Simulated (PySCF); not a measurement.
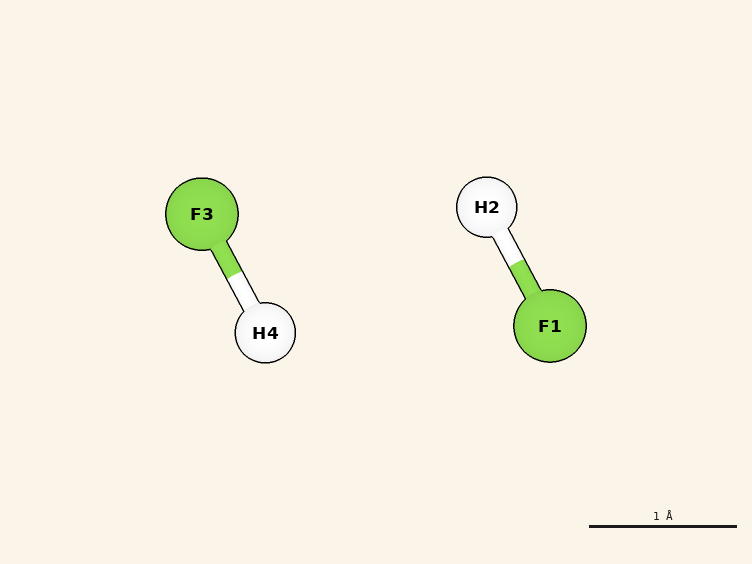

The picture comes from a calculation with PySCF.

Numbered structure. Geometry: a fixed input geometry, not necessarily a minimum.

Give the bond lengths.

| bond | length (Å) | order |
| --- | --- | --- |
| F1–H2 | 0.928 | single |
| F3–H4 | 0.928 | single |
